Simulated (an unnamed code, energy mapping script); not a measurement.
**MnS in the zinc-blende structure: energy mapping under PBE+U (4 eV)**

Wanted: the magnetic order of MnS in the zinc-blende structure, its couplings and an estimate of its ordering temperature, by PBE+U (4 eV).

Main program and level: unnamed code; PBE with U = 4 eV on Mn d, ortho-atomic projectors; plane waves, U on orthogonalised atomic orbitals unless named otherwise, collinear spin, no spin–orbit coupling.

## (1) The starting structure

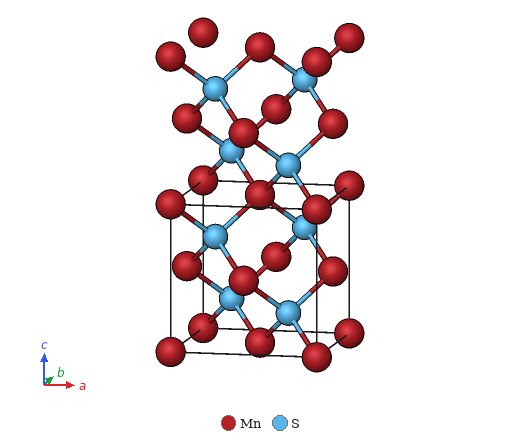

The cell as given, slightly off an axis (manganese red, sulfur blue). 1×1×2 cells are drawn. This picture shows the conventional cell, with its axes. Bonds to atoms that aren't drawn are left out. Some periodic images of atoms are drawn too.

As a file:

```cif
data_structure
_symmetry_space_group_name_H-M 'P 1'
_symmetry_Int_Tables_number 1
_cell_length_a 4.0684
_cell_length_b 4.0684
_cell_length_c 4.0684
_cell_angle_alpha 60.000
_cell_angle_beta 60.000
_cell_angle_gamma 60.000
_cell_volume 47.62
loop_
_atom_site_label
_atom_site_type_symbol
_atom_site_fract_x
_atom_site_fract_y
_atom_site_fract_z
_atom_site_occupancy
Mn1 Mn 0.00000 0.00000 0.00000 1
S2 S 0.25000 0.25000 0.25000 1
```

This cell was built for the study (zincblende prototype, lattice guessed from radii), not taken from an experiment; the compound need not form in this structure.

The cell was relaxed beforehand in the unnamed code under PBE with U = 4 eV on Mn d, ortho-atomic projectors, from parallel moments.

A Hubbard U penalises fractional filling of the shell. It raises the cost of virtual hops to the neighbours, so couplings that rest on such hops usually weaken.

## (2) A first run with parallel moments

One run in the crystal's own cell, under PBE with U = 3.6 eV on Mn d, ortho-atomic projectors, shows which elements keep a moment. Transition or f elements with 0.3 μB or more enter the spin model; moments induced on other atoms do not.

The input, input.yaml:

```yaml
crystal:
  lattice:
    - [0.0, 2.876820651, 2.876820651]
    - [2.876820651, 0.0, 2.876820651]
    - [2.876820651, 2.876820651, 0.0]
  atoms:
    - { symbol: Mn, position: [0.0, 0.0, 0.0], spin: 4.5 }
    - { symbol: S, position: [0.25, 0.25, 0.25] }
magnetization:
  spin_polarized: true
kpoints:
  mp_grid: { grid: [8, 8, 8] }
hamiltonian:
  xc: pbe
  hubbard:
    sites: [{ species: Mn, l: d, u_eff: 3.6 }]
    projectors: ortho-atomic
scf:
  occupations: { method: fermi_dirac, width: 0.05 }
output:
  eigenvalues: true
```

Command:

```
dft run input.yaml --threads 4 --pin off --max-ram 8192MiB --backend cpu --events-out ev --progress --plain --runs-dir out
```

Numbers of over 12 decimals in the logs are rounded to 6 here.

The program printed:

```text
Engine: dft, aarch64-unknown-linux-gnu
Pseudopotentials: kind: paw
Pseudopotential: Mn, paw, valence charge 15, recommended cutoff 420 eV (normal), Mn.paw
Pseudopotential: S, paw, valence charge 6, recommended cutoff 420 eV (normal), S.paw
Functional definition: PBE
  parameter kappa = 0.804
  parameter beta = 0.066725
  exchange = pbe_x(kappa = kappa, mu = beta*pi^2/3)
  correlation = pbe_c(beta = beta)
Crystal: 2 atoms, lattice volume = 47.618 Å³
Basis set: ecut = 420 eV, 941 PW (Γ)
Bands: 17, of which v1, the nominal top of the filled ones, is band 11 counted from 1 (10 counted from 0)
Symmetry: 24 space group operations
Space group: F-43m (ITA 216), of the structure as read, at distance tolerance 3.6e-5 Å
Magnetic group: BNS 216.74 (UNI 1576), of the structure as read, at distance tolerance 3.6e-5 Å
k-points: 29 of 512 (time reversal used)
Non-local potential: Mn, projectors of the file, l = 0: 3, l = 1: 2, l = 2: 3, l = 3: 1
Non-local potential: S, projectors of the file, l = 0: 2, l = 1: 2, l = 2: 2
PAW form: soft (Blöchl's): semilocal exchange-correlation on the pseudo side does not see the compensation charge
PAW one-centre angular grid: Mn, 590 points (default); XC on 64 Gauss nodes
PAW one-centre angular grid: S, 110 points (default); XC on 64 Gauss nodes
Initial density: superposition of atomic densities (chi_scale 0.1, normalization cell, long waves kept (reshape's long-wave potential 0.00 eV rms))
Starting moments: Σ|m| = 4.5 μB on 1 of 2 sites
Initial wavefunctions: pseudopotential atomic-orbital guess
Functional: x = pbe(κ = 0.804, μ = 0.219515), c = pbe(β = 0.066725)
SCF iter   1: F=—  HF=-4801.308436 eV  |F-HF|=—  |Δ(HF+E_count)|=         —  Δρ=5.45e-2 (↑5.45e-2 ↓2.57e-2)  dr2=2.17e0  dr2_m=2.16e-1  M=5.000 μB ∫|m|=5.000 μB  β_m=1.00  ethr=3.10e-3  ⟨swp⟩=4.6  Hψ=4661  notcnv=0
preconditioner: auto → none  [insulator: Δε(μ)=0.921 eV  Ē_g=10.042 eV  σ=0.050 eV  W_gap=1.00  n_scr=14 (ndim 8)  ℏωp=19.4 eV  f_vac=0.002  D(μ)=0.00/eV (n_scr^D=0)  ε∞_Penn≈4.7]
SCF iter   2: F=—  HF=-4801.017573 eV  |F-HF|=—  |Δ(HF+E_count)|=   2.91e-1  Δρ=1.06e-2 (↑9.33e-3 ↓1.06e-2)  dr2=1.81e-1  dr2_m=9.24e-3  M=5.000 μB ∫|m|=5.000 μB  β_m=1.00  ethr=3.10e-3  ⟨swp⟩=3.0  Hψ=2460  notcnv=0  defer=56
SCF iter   3: F=—  HF=-4801.122783 eV  |F-HF|=—  |Δ(HF+E_count)|=   1.05e-1  Δρ=5.73e-3 (↑5.73e-3 ↓5.38e-3)  dr2=4.87e-2  dr2_m=6.56e-4  M=5.000 μB ∫|m|=5.000 μB  β_m=1.00  ethr=8.61e-4  ⟨swp⟩=2.5  Hψ=1597  notcnv=0  defer=56
SCF iter   4: F=—  HF=-4801.182397 eV  |F-HF|=—  |Δ(HF+E_count)|=   5.96e-2  Δρ=2.56e-3 (↑2.56e-3 ↓2.08e-3)  dr2=6.10e-3  dr2_m=1.22e-4  M=5.000 μB ∫|m|=5.000 μB  β_m=0.30  ethr=2.32e-4  ⟨swp⟩=2.2  Hψ=1466  notcnv=0  defer=56
Mixer restart at iter 4: flushing history
spin-set hold released at iteration 4 (site moments contracting): the magnetisation degrees of freedom join the quasi-Newton model from the next iteration; the mixer history was flushed
SCF iter   5: F=—  HF=-4801.209308 eV  |F-HF|=—  |Δ(HF+E_count)|=   2.69e-2  Δρ=1.70e-3 (↑1.70e-3 ↓1.37e-3)  dr2=2.53e-3  dr2_m=7.64e-5  M=5.000 μB ∫|m|=5.000 μB  β_m=0.64  ethr=2.90e-5  ⟨swp⟩=1.5  Hψ=1065  notcnv=0  defer=56
SCF iter   6: F=—  HF=-4801.236491 eV  |F-HF|=—  |Δ(HF+E_count)|=   2.72e-2  Δρ=7.98e-4 (↑7.98e-4 ↓5.20e-4)  dr2=1.04e-3  dr2_m=1.23e-5  M=5.000 μB ∫|m|=5.000 μB  β_m=0.53  ethr=1.21e-5  ⟨swp⟩=2.0  Hψ=1834  notcnv=0  defer=56
SCF iter   7: F=—  HF=-4801.236181 eV  |F-HF|=—  |Δ(HF+E_count)|=   3.10e-4  Δρ=2.16e-4 (↑2.16e-4 ↓1.54e-4)  dr2=3.79e-5  dr2_m=5.75e-6  M=5.000 μB ∫|m|=5.000 μB  β_m=0.48  ethr=4.96e-6  ⟨swp⟩=2.4  Hψ=1510  notcnv=0  defer=56
SCF iter   8: F=—  HF=-4801.236177 eV  |F-HF|=—  |Δ(HF+E_count)|=   4.39e-6  Δρ=6.66e-5 (↑6.45e-5 ↓6.66e-5)  dr2=1.14e-6  dr2_m=1.51e-6  M=5.000 μB ∫|m|=5.000 μB  β_m=0.67  ethr=1.81e-7  ⟨swp⟩=2.0  Hψ=1411  notcnv=0  defer=56
SCF iter   9: F=—  HF=-4801.236180 eV  |F-HF|=—  |Δ(HF+E_count)|=   2.83e-6  Δρ=2.46e-5 (↑2.46e-5 ↓1.35e-5)  dr2=1.52e-7  dr2_m=1.11e-7  M=5.000 μB ∫|m|=5.000 μB  β_m=0.70  ethr=5.42e-9  ⟨swp⟩=2.0  Hψ=1406  notcnv=0  defer=56
SCF iter  10: F=-4801.236180 eV  HF=-4801.236180 eV  |F-HF|=1.29e-8  |Δ(HF+E_count)|=   1.41e-7  Δρ=4.63e-6 (↑4.52e-6 ↓4.63e-6)  dr2=1.13e-9  dr2_m=8.87e-9  M=5.000 μB ∫|m|=5.000 μB  ethr=4.76e-10  ⟨swp⟩=6.2  Hψ=3851  notcnv=0
SCF 1 converged in 10 iterations: F = -4801.236180 eV  dr2 = 1.13e-9
[...]
SCF converged after 10 iterations
Magnetization: 5.0000 μB (13.0000 up, 8.0000 down)
Absolute magnetization: 5.0000 μB (∫|ρ↑−ρ↓|, with the PAW one-centre terms)
Spin contamination: 0.0142 ħ² per cell (⟨S²⟩ above its minimum at these occupations)
Per-site moments (μB) at R_I (Å): [(4.417989, 1.027702), (0.039143, 1.027702)]
Free energy (F): -4801.236180 eV
Harris-Foulkes:  -4801.236180 eV  (|F-HF|=1.29e-8)
Internal energy: -4801.236180 eV  (E = F + TS)
E sigma→0 (E₀):  -4801.236180 eV
Entropy (-TS):   -0.000000 eV (-0.000 meV/atom)
Fermi energy:    6.713856 eV
--- Per-component energies (eV) ---
  E_band       = -386.036291
  E_kinetic    = 402.516328
  E_local      = -2865.856485  (includes V_loc(G=0)·N_el)
  E_nonlocal   = 280.631728
  E_hartree    = 1172.728640
  E_xc         = -207.136356
  E_vxc        = -227.939625  (∫ρ·V_xc dr)
  E_hubbard    = 0.484292  (on-site DFT+U / exact-exchange correction)
  E_vhub       = -8.465117  (the Hubbard potential's part of the band-sum identity)
  E_paw        = -1906.546265  (= ΣΔE_a)
  E_vpaw       = -312.380913  (= ΣTr[D̂ρ^β])
  E_aug_tail   = -0.000008  (compensation charges beyond the density's cutoff)
  E_ewald      = -1678.058053
  E_smearing   = -0.000000  (= −TS)
  E_closure    = 0.000000  (closes the sum)
  Σ components = -4801.236180   (vs F -4801.236180, Δ=0.00e0)
--- Band table (eV; the first three rows and the last of 58) ---
  k-point 0 ↑: bands = [... 7 lower, 0.3952, 1.2662, 1.2662, 6.1088, 6.1088, 6.1088, 7.2469, 12.2227, ... 2 higher]
  k-point 1 ↑: bands = [... 7 lower, 0.4315, 1.2619, 1.2619, 5.1961, 5.9712, 5.9712, 8.0247, 12.0540, ... 2 higher]
  k-point 2 ↑: bands = [... 7 lower, 0.5095, 1.2703, 1.2703, 3.8332, 5.6545, 5.6545, 8.8646, 12.0907, ... 2 higher]
  k-point 28 ↓: bands = [... 7 lower, 3.3913, 7.9542, 8.6168, 9.2370, 9.3053, 9.7667, 12.4394, 13.2782, ... 2 higher]
Occupation matrices written to <dir>
```

Run time: 1.4 s. Hardware: 4 threads of Arm Neoverse V2, shared host; peak memory 0.33 GiB; 4.6 s of CPU time.

Spin moment in the sphere by atom:

```
atom  spin moment in the sphere (μB)
 Mn1                            4.42
  S2                            0.04
```

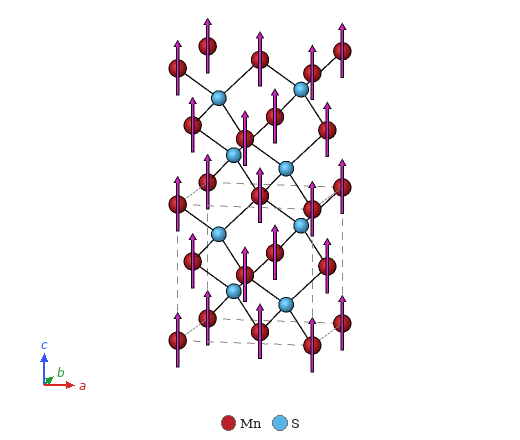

Spin moment in the sphere as arrows, the longest 4.42 μB. Up and down stand for the sign. Arrows give size and sign along the axis of quantisation, drawn up and down the page. Bonds to atoms that aren't drawn are left out. 1×1×2 conventional cells are drawn. Some periodic images of atoms are drawn too.

The run ends ferromagnetic; Mn carries the moments.

## (3) A run to fix the orbital filling

A corrected shell can settle in several orbital fillings. One parallel run, with an occupation width a fifth wider than the orders use, therefore is to supply the occupation matrices. All orders start from them.

input.yaml, the sections that differ from step 2:

```yaml
hamiltonian:
  xc: pbe
  hubbard:
    sites: [{ species: Mn, l: d, u_eff: 4.0 }]
    projectors: ortho-atomic
scf:
  occupations: { method: fermi_dirac, width: 0.06 }
# crystal, magnetization, kpoints, output: as in step 2
```

The program printed:

```text
[...]
Crystal: 2 atoms, lattice volume = 47.618 Å³
Basis set: ecut = 420 eV, 941 PW (Γ)
Bands: 17, of which v1, the nominal top of the filled ones, is band 11 counted from 1 (10 counted from 0)
Symmetry: 24 space group operations
[...]
k-points: 29 of 512 (time reversal used)
[...]
Starting moments: Σ|m| = 4.5 μB on 1 of 2 sites
[...]
SCF iter   1: F=—  HF=-4801.225875 eV  |F-HF|=—  |Δ(HF+E_count)|=         —  Δρ=5.44e-2 (↑5.44e-2 ↓2.46e-2)  dr2=2.04e0  dr2_m=2.33e-1  M=5.000 μB ∫|m|=5.000 μB  β_m=1.00  ethr=3.10e-3  ⟨swp⟩=4.6  Hψ=4655  notcnv=0
[...]
SCF iter  10: F=-4801.183494 eV  HF=-4801.183494 eV  |F-HF|=1.23e-8  |Δ(HF+E_count)|=   2.56e-7  Δρ=4.51e-6 (↑4.33e-6 ↓4.51e-6)  dr2=9.88e-10  dr2_m=8.29e-9  M=5.000 μB ∫|m|=5.000 μB  ethr=4.76e-10  ⟨swp⟩=4.0  Hψ=3462  notcnv=0
SCF 1 converged in 10 iterations: F = -4801.183494 eV  dr2 = 9.88e-10
[...]
SCF converged after 10 iterations
Magnetization: 5.0000 μB (13.0000 up, 8.0000 down)
Absolute magnetization: 5.0000 μB (∫|ρ↑−ρ↓|, with the PAW one-centre terms)
[...]
Per-site moments (μB) at R_I (Å): [(4.429417, 1.027702), (0.031652, 1.027702)]
Free energy (F): -4801.183494 eV
[...]
Internal energy: -4801.183494 eV  (E = F + TS)
E sigma→0 (E₀):  -4801.183494 eV
Entropy (-TS):   -0.000000 eV (-0.000 meV/atom)
Fermi energy:    6.712787 eV
[...]
--- Band table (eV; the first three rows and the last of 58) ---
  k-point 0 ↑: bands = [... 7 lower, 0.2073, 1.0371, 1.0371, 6.0792, 6.0792, 6.0792, 7.2492, 12.2223, ... 2 higher]
  k-point 1 ↑: bands = [... 7 lower, 0.2432, 1.0329, 1.0329, 5.1589, 5.9417, 5.9417, 8.0276, 12.0540, ... 2 higher]
  k-point 2 ↑: bands = [... 7 lower, 0.3200, 1.0415, 1.0415, 3.7750, 5.6261, 5.6261, 8.8675, 12.0933, ... 2 higher]
  k-point 28 ↓: bands = [... 7 lower, 3.3974, 8.0913, 8.7762, 9.4031, 9.4594, 9.9219, 12.4617, 13.2830, ... 2 higher]
Occupation matrices written to <dir>
```

It took 1.5 s on 4 threads; peak memory 0.33 GiB; 5.1 s of CPU time.

Numbers from this step:

* final state: ferromagnetic
* electrons in the corrected shells: 5.230 e
* largest moment: 4.429 μB

## (4) Run 1 (parallel; cell A, 4 atoms)

Each cell gets its own parallel run on the same mesh, so that most of the mesh error cancels in the differences.

The input, input.yaml:

```yaml
crystal:
  lattice:
    - [0.0, -2.876820651, -2.876820651]
    - [-2.876820651, 0.0, -2.876820651]
    - [2.876820651, 2.876820651, -5.753641302]
  atoms:
    - { symbol: Mn, position: [0.5, 0.5, 0.5], spin: 4.5 }
    - { symbol: Mn, position: [0.0, 0.0, 0.0], spin: 4.5 }
    - { symbol: S, position: [0.125, 0.125, 0.625] }
    - { symbol: S, position: [0.625, 0.625, 0.125] }
magnetization:
  spin_polarized: true
kpoints:
  mp_grid: { grid: [7, 7, 7] }
hamiltonian:
  xc: pbe
  hubbard:
    sites:
      - { species: Mn, l: d, u_eff: 4.0 }
      - { site: 0, l: d, u_eff: 4.0, starting_ns: [{ spin: up, occupation_matrix: mn1_major }, { spin: down, occupation_matrix: mn1_minor }] }
      - { site: 1, l: d, u_eff: 4.0, starting_ns: [{ spin: up, occupation_matrix: mn1_major }, { spin: down, occupation_matrix: mn1_minor }] }
    projectors: ortho-atomic
    occupation_matrices:
      mn1_major:
        matrix:
          - [0.997, 0.0, 0.0, 0.0, 0.0]
          - [0.0, 0.995, 0.0, 0.0, 0.0]
          - [0.0, 0.0, 0.995, 0.0, 0.0]
          - [0.0, 0.0, 0.0, 0.997, 0.0]
          - [0.0, 0.0, 0.0, 0.0, 0.995]
      mn1_minor:
        matrix:
          - [0.022, 0.0, 0.0, 0.0, 0.0]
          - [0.0, 0.069, 0.0, 0.0, 0.0]
          - [0.0, 0.0, 0.069, 0.0, 0.0]
          - [0.0, 0.0, 0.0, 0.022, 0.0]
          - [0.0, 0.0, 0.0, 0.0, 0.069]
scf:
  occupations: { method: fermi_dirac, width: 0.05 }
output:
  eigenvalues: true
  write_density: true
  write_potential: true
  elf: true
  volumetric_format: npy
```

The program printed:

```text
[...]
Crystal: 4 atoms, lattice volume = 95.235 Å³
Basis set: ecut = 420 eV, 1853 PW (Γ)
Bands: 31, of which v1, the nominal top of the filled ones, is band 21 counted from 1 (20 counted from 0)
Symmetry: 12 space group operations
[...]
k-points: 44 of 343 (time reversal used)
[...]
Starting moments: Σ|m| = 9 μB on 2 of 4 sites
[...]
SCF iter   1: F=—  HF=-9602.521426 eV  |F-HF|=—  |Δ(HF+E_count)|=         —  Δρ=5.44e-2 (↑5.44e-2 ↓2.49e-2)  dr2=4.15e0  dr2_m=4.56e-1  M=10.000 μB ∫|m|=10.000 μB  β_m=1.00  ethr=3.10e-3  ⟨swp⟩=5.9  Hψ=10773  notcnv=0
[...]
spin=Collinear: Resta preconditioning applied to the charge; magnetization (m = ρ↑ − ρ↓) channel mixes plain (no charge-response kernel on spin).
SCF iter   2: F=—  HF=-9602.106979 eV  |F-HF|=—  |Δ(HF+E_count)|=   4.14e-1  Δρ=1.84e-2 (↑1.84e-2 ↓1.24e-2)  dr2=9.10e-1  dr2_m=2.77e-2  M=10.000 μB ∫|m|=10.000 μB  β_m=1.00  ethr=3.10e-3  ⟨swp⟩=2.5  Hψ=5798  notcnv=0  defer=226
[...]
SCF iter  13: F=-9602.366870 eV  HF=-9602.366870 eV  |F-HF|=1.77e-9  |Δ(HF+E_count)|=   2.22e-7  Δρ=2.24e-6 (↑2.24e-6 ↓9.98e-7)  dr2=7.68e-9  dr2_m=4.71e-10  M=10.000 μB ∫|m|=10.000 μB  ethr=2.02e-10  ⟨swp⟩=1.9  Hψ=7727  notcnv=0
SCF 1 converged in 13 iterations: F = -9602.366870 eV  dr2 = 7.68e-9
[...]
SCF converged after 13 iterations
an eigenvalue changed by more than its tolerance at an iteration that met the thresholds in force, so the SCF went on 1 time: the last check found none over its tolerance
Magnetization: 10.0000 μB (26.0000 up, 16.0000 down)
Absolute magnetization: 10.0000 μB (∫|ρ↑−ρ↓|, with the PAW one-centre terms)
[...]
Per-site moments (μB) at R_I (Å): [(4.429421, 1.027702), (4.429421, 1.027702), (0.031643, 1.027702), (0.031643, 1.027702)]
Free energy (F): -9602.366870 eV
[...]
Internal energy: -9602.366870 eV  (E = F + TS)
E sigma→0 (E₀):  -9602.366870 eV
Entropy (-TS):   -0.000000 eV (-0.000 meV/atom)
Fermi energy:    6.706309 eV
[...]
--- Specified on-site occupations, and those of the state reported ---
  electrons in the specified blocks: 10.4600 specified, 10.4607 found
  site 0 (l=d) ↓: largest change of an orbital's occupation 0.0004; electrons 0.2510 specified, 0.2519 found; spectral distance 0.0008
[...]
site 1 (l=d) ↑: largest change of an orbital's occupation 0.0003; electrons 4.9790 specified, 4.9785 found; spectral distance 0.0006
[...]
--- Band table (eV; the first three rows and the last of 88) ---
  k-point 0 ↑: bands = [... 17 lower, 1.1176, 1.1182, 1.1182, 1.5640, 5.1972, 5.1972, 6.0793, 6.0793, ... 6 higher]
  k-point 1 ↑: bands = [... 17 lower, 1.0352, 1.1065, 1.1065, 1.9634, 5.2395, 5.2395, 5.6880, 6.0322, ... 6 higher]
  k-point 2 ↑: bands = [... 17 lower, 1.0323, 1.0787, 1.0787, 2.6254, 4.9682, 5.3580, 5.3580, 5.9034, ... 6 higher]
  k-point 43 ↓: bands = [... 17 lower, 8.3532, 8.8982, 8.9462, 9.1317, 9.2232, 9.6797, 9.6943, 9.7834, ... 6 higher]
Occupation matrices written to <dir>
```

It took 9.7 s on 4 threads; peak memory 0.5 GiB; 37 s of CPU time.

Spin moment in the sphere by atom:

```
atom  spin moment in the sphere (μB)
 Mn1                            4.43
 Mn2                            4.43
  S3                            0.03
  S4                            0.03
```

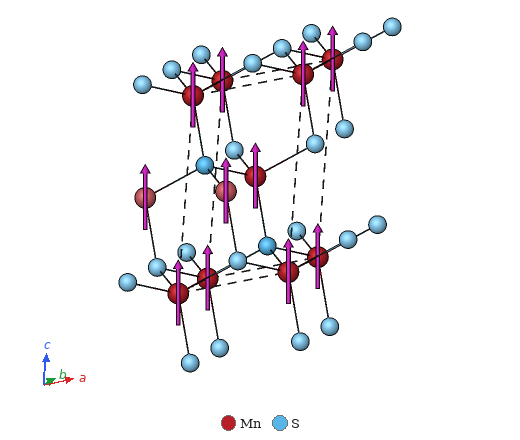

Spin moment in the sphere as arrows, the longest 4.43 μB. Up and down stand for the sign. Arrows give size and sign along the axis of quantisation, drawn up and down the page. Some periodic images of atoms are drawn too.

The run ends ferromagnetic.

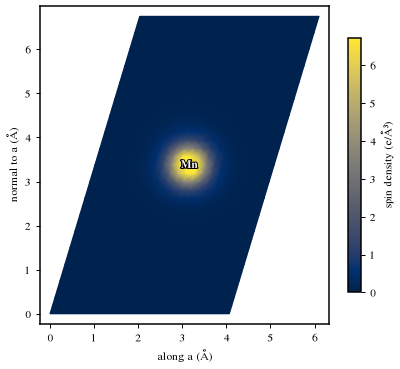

Spin density in the ac plane at fractional y = 0.000, with atoms of Mn within 0.2 Å of it. The map starts off the cell's origin, so that atoms lie inside it.

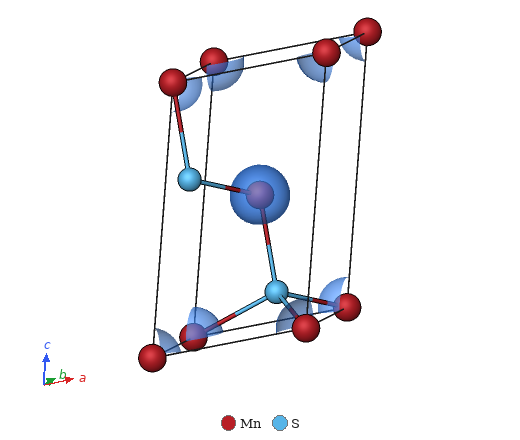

Surface of spin density = 0.53 e/Å³, which holds about 70 % of the integral of its size. Bonds to atoms that aren't drawn are left out.

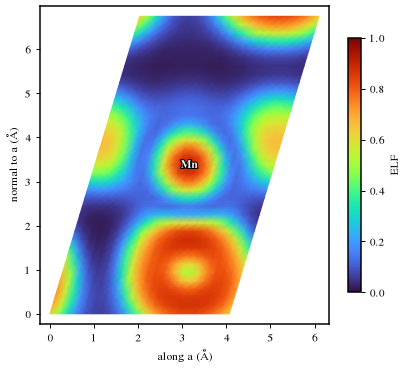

ELF in the ac plane at fractional y = 0.000, with atoms of Mn within 0.2 Å of it. It is the smooth field of the valence electrons, not physical close to the nuclei. The map starts off the cell's origin, so that atoms lie inside it.

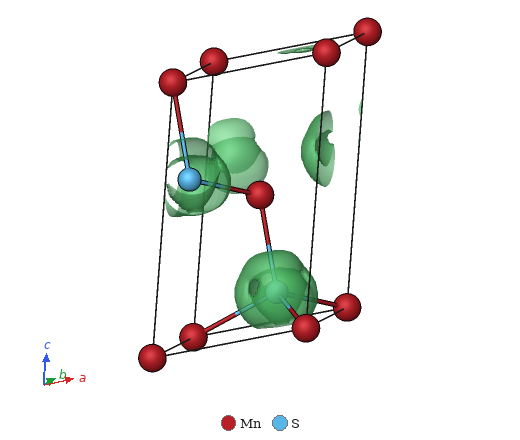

Surface of ELF = 0.82. Bonds to atoms that aren't drawn are left out.

(Part 1 of 3 ends here.)

[Logs and program files are shortened in this print: banners, set-up blocks, solver, clock and traceback lines can be left out without a mark of their own.]

[Logs are printed without paths, hosts, clocks, repeated set-up lines and the standing remarks that a program may print on its own settings, such as how far it seeks lower states.]

[Hosts, paths, dates, database ids (printed as entryN), source tags and the programs' standing remarks are cut or masked in the printed files.]

[Where a cell is said to come from a database of computed structures, the database is the Materials Project.]
